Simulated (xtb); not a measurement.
C₄H₁₀PSi: geometry relaxation (part 1 of 3)

System: C₄H₁₀PSi, multiplicity 2.
Method: GFN2-xTB (xtb 6.7.1).

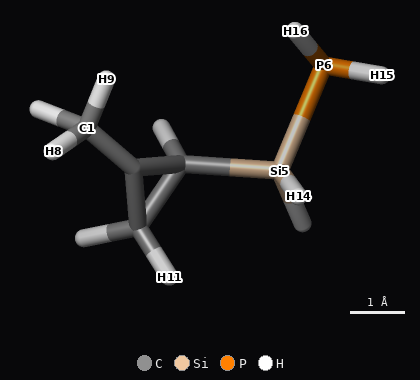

Figure 1. The starting structure (stick view, seen at a tilt; atoms are numbered from 1 in the order of the input). Bond lengths as drawn: C–C 1.33 to 1.54 Å, C–H 1.04 to 1.23 Å, C–Si 1.86 Å, H–P 1.22 to 1.46 Å, H–Si 1.46 to 1.49 Å and P–Si 2.18 Å.

Input (struc.xyz)
```
16

C      0.639170    -2.193770    -0.452390
C      0.687420    -0.868720    -0.537850
C      0.918030     0.204830    -1.469960
C     -0.269170     0.333730    -0.603550
Si    -0.276180     1.659980     0.696400
P     -2.113680     1.441740     1.855250
H     -0.030930    -2.652270    -1.369990
H      1.602740    -2.845190    -0.570300
H      0.199000    -2.599430     0.433640
H      0.798120    -0.141880    -2.594550
H      1.716760     0.977380    -1.312740
H     -1.198850     0.062700    -0.980170
H     -0.249880     2.963150    -0.015880
H      0.925770     1.509720     1.512490
H     -1.734720     2.056760     2.837230
H     -1.766150     0.150870     2.446570
```

File .CHRG
```
0
```

File .UHF
```
1
```

Launch command:
```bash
xtb struc.xyz --gfn 2 --opt sloppy | tee out.txt
```

Output
```
* xtb version 6.7.1
   ID    Z sym.   atoms
    1    6 C      1-4
    2   14 Si     5
    3   15 P      6
    4    1 H      7-16

           -------------------------------------------------
          |                Calculation Setup                |
           -------------------------------------------------

          program call               : xtb struc.xyz --gfn 2 --opt sloppy
          coordinate file            : struc.xyz
          omp threads                :                     1

           -------------------------------------------------
          |                 G F N 2 - x T B                 |
           -------------------------------------------------

      * Hamiltonian:
        H0-scaling (s, p, d)           1.850000    2.230000    2.230000
        zeta-weighting                 0.500000
      * Dispersion:
        s8                             2.700000
        a1                             0.520000
        a2                             5.000000
        s9                             5.000000
      * Repulsion:
        kExp                           1.500000    1.000000
        rExp                           1.000000
      * Coulomb:
        alpha                          2.000000
        third order                    shell-resolved
        anisotropic                    true
        a3                             3.000000
        a5                             4.000000
        cn-shift                       1.200000
        cn-exp                         4.000000
        max-rad                        5.000000

          ...................................................
          :                      SETUP                      :
          :.................................................:
          :  # basis functions                  46          :
          :  # atomic orbitals                  44          :
          :  # shells                           24          :
          :  # electrons                        35          :
          :  max. iterations                   250          :
          :  Hamiltonian                  GFN2-xTB          :
          :  restarted?                      false          :
          :  GBSA solvation                  false          :
          :  PC potential                    false          :
          :  electronic temp.          300.0000000     K    :
          :  accuracy                    1.0000000          :
          :  -> integral cutoff          0.2500000E+02      :
          :  -> integral neglect         0.1000000E-07      :
          :  -> SCF convergence          0.1000000E-05 Eh   :
          :  -> wf. convergence          0.1000000E-03 e    :
          :  Broyden damping             0.4000000          :
          :  net charge                          0          :
          :  unpaired electrons                  1          :
          ...................................................

 iter      E             dE          RMSdq      gap      omega  full diag
   1    -17.8930985 -0.178931E+02  0.566E+00    1.33       0.0  T
   2    -17.9996728 -0.106574E+00  0.221E+00    2.02       1.0  T
   3    -18.0040691 -0.439631E-02  0.206E+00    2.38       1.0  T
   4    -18.0090365 -0.496744E-02  0.867E-01    2.28       1.0  T
   5    -18.0087076  0.328889E-03  0.562E-01    2.34       1.0  T
   6    -18.0091456 -0.437910E-03  0.134E-01    2.28       1.0  T
   7    -18.0091620 -0.164206E-04  0.605E-02    2.30       1.0  T
   8    -18.0091711 -0.915838E-05  0.258E-02    2.28       1.0  T
   9    -18.0091719 -0.753779E-06  0.128E-02    2.28       2.0  T
  10    -18.0091722 -0.285872E-06  0.692E-03    2.28       3.6  T
  11    -18.0091722 -0.571041E-07  0.289E-03    2.28       8.6  T
  12    -18.0091722 -0.101960E-07  0.118E-03    2.28      21.2  T
  13    -18.0091722 -0.390227E-09  0.317E-04    2.28      79.0  T
  14    -18.0091722 -0.282299E-10  0.145E-04    2.28     172.3  T

   *** convergence criteria satisfied after 14 iterations ***

         #    Occupation            Energy/Eh            Energy/eV
      -------------------------------------------------------------
         1        2.0000           -0.7447497             -20.2657
       ...           ...                  ...                  ...
        12        2.0000           -0.4481499             -12.1948
        13        2.0000           -0.4397235             -11.9655
        14        2.0000           -0.4271120             -11.6223
        15        2.0000           -0.4127256             -11.2308
        16        2.0000           -0.3898973             -10.6096
        17        2.0000           -0.3821113             -10.3978
        18        1.0000           -0.2932655              -7.9802 (HOMO)
        19                         -0.2093742              -5.6974 (LUMO)
        20                         -0.1958041              -5.3281
        21                         -0.1832743              -4.9871
        22                         -0.1732705              -4.7149
        23                         -0.1205757              -3.2810
       ...                                ...                  ...
        44                          1.4183692              38.5958
      -------------------------------------------------------------
                  HL-Gap            0.0838913 Eh            2.2828 eV
             Fermi-level           -0.2945042 Eh           -8.0139 eV

 SCC (total)                   0 d,  0 h,  0 min,  0.028 sec
 SCC setup                      ...        0 min,  0.000 sec (  0.566%)
 Dispersion                     ...        0 min,  0.000 sec (  0.565%)
 classical contributions        ...        0 min,  0.000 sec (  0.128%)
 integral evaluation            ...        0 min,  0.004 sec ( 15.263%)
 iterations                     ...        0 min,  0.015 sec ( 52.334%)
 molecular gradient             ...        0 min,  0.009 sec ( 29.941%)
 printout                       ...        0 min,  0.000 sec (  1.104%)

         :::::::::::::::::::::::::::::::::::::::::::::::::::::
         ::                     SUMMARY                     ::
         :::::::::::::::::::::::::::::::::::::::::::::::::::::
         :: total energy             -17.736291019522 Eh    ::
         :: gradient norm              0.274984527086 Eh/a0 ::
         :: HOMO-LUMO gap              2.282799742500 eV    ::
         ::.................................................::
         :: SCC energy               -18.009134272922 Eh    ::
         :: -> isotropic ES            0.017008382383 Eh    ::
         :: -> anisotropic ES          0.003113983854 Eh    ::
         :: -> anisotropic XC          0.006733715412 Eh    ::
         :: -> dispersion             -0.011074184804 Eh    ::
         :: repulsion energy           0.272843253400 Eh    ::
         :: add. restraining           0.000000000000 Eh    ::
         :: total charge              -0.000000000000 e     ::
         :::::::::::::::::::::::::::::::::::::::::::::::::::::

      -----------------------------------------------------------
     |                   =====================                   |
     |                        A N C O P T                        |
     |                   =====================                   |
     |               Approximate Normal Coordinate               |
     |                Rational Function Optimizer                |
      -----------------------------------------------------------
      -----------------------------------------------------------
     |                   =====================                   |
     |                        A N C O P T                        |
     |                   =====================                   |
     |               Approximate Normal Coordinate               |
     |                Rational Function Optimizer                |
      -----------------------------------------------------------

          ...................................................
          :                      SETUP                      :
          :.................................................:
          :   optimization level            sloppy          :
          :   max. optcycles                   200          :
          :   ANC micro-cycles                  20          :
          :   degrees of freedom                42          :
          :.................................................:
          :   RF solver                   davidson          :
          :   write xtbopt.log                true          :
          :   linear?                        false          :
          :   energy convergence         0.1000000E-03 Eh   :
          :   grad. convergence          0.6000000E-02 Eh/α :
          :   maxmium RF displ.          1.0000000          :
          :   Hlow (freq-cutoff)         0.1000000E-01      :
          :   Hmax (freq-cutoff)         5.0000000          :
          :   S6 in model hess.         20.0000000          :
          ...................................................

generating ANC from exact Hessian ...
Using Lindh-Hessian (1995)
 Shifting diagonal of input Hessian by    9.5788406024927466E-003
 Lowest  eigenvalues of input Hessian
    0.000000    0.000000    0.000000    0.000000    0.000000    0.000000
    0.010000    0.010212    0.011056    0.012459    0.012893    0.016077
    0.016410    0.016726    0.019311    0.025319    0.031487    0.033188
 Highest eigenvalues
    1.119980    1.199238    1.234438    1.252516    1.487345    2.115508

........................................................................
.............................. CYCLE    1 ..............................
........................................................................

 iter      E             dE          RMSdq      gap      omega  full diag
   1    -18.0091722 -0.180092E+02  0.937E-05    2.28       0.0  T
   2    -18.0091722 -0.248370E-10  0.436E-05    2.28     573.3  T
   3    -18.0091722 -0.913403E-11  0.352E-05    2.28     710.5  T
     SCC iter.                  ...        0 min,  0.004 sec
     gradient                   ...        0 min,  0.008 sec
 * total energy  :   -17.7362910 Eh     change       -0.9286438E-10 Eh
   gradient norm :     0.2749843 Eh/α   predicted     0.0000000E+00 (-100.00%)
   displ. norm   :     0.3027045 α      lambda       -0.6132641E-01
   maximum displ.:     0.1188441 α      in ANC's #40, #20, #11, ...

........................................................................
.............................. CYCLE    2 ..............................
........................................................................

 iter      E             dE          RMSdq      gap      omega  full diag
   1    -18.0176684 -0.180177E+02  0.551E-01    2.52       0.0  T
   2    -18.0181918 -0.523424E-03  0.285E-01    2.48       1.0  T
   3    -18.0182207 -0.289049E-04  0.165E-01    2.53       1.0  T
   4    -18.0182395 -0.187187E-04  0.747E-02    2.51       1.0  T
   5    -18.0182588 -0.193748E-04  0.345E-02    2.53       1.0  T
   6    -18.0182591 -0.234832E-06  0.137E-02    2.52       1.8  T
   7    -18.0182592 -0.988737E-07  0.367E-03    2.53       6.8  T
   8    -18.0182592 -0.607477E-07  0.163E-03    2.53      15.3  T
   9    -18.0182592 -0.349827E-08  0.898E-04    2.53      27.8  T
  10    -18.0182592 -0.637254E-09  0.617E-04    2.53      40.5  T
     SCC iter.                  ...        0 min,  0.010 sec
     gradient                   ...        0 min,  0.008 sec
 * total energy  :   -17.7782058 Eh     change       -0.4191480E-01 Eh
   gradient norm :     0.1171707 Eh/α   predicted    -0.3347289E-01 ( -20.14%)
   displ. norm   :     0.2563669 α      lambda       -0.2124558E-01
   maximum displ.:     0.0809989 α      in ANC's #20, #40, #6, ...

........................................................................
.............................. CYCLE    3 ..............................
........................................................................
```

The xtb run behind this (16 atoms in its input) took 0.25 s of wall time on one thread of Intel Xeon at 2.5 GHz (Skylake/Cascade Lake). The host was shared with other jobs, which can slow a run.
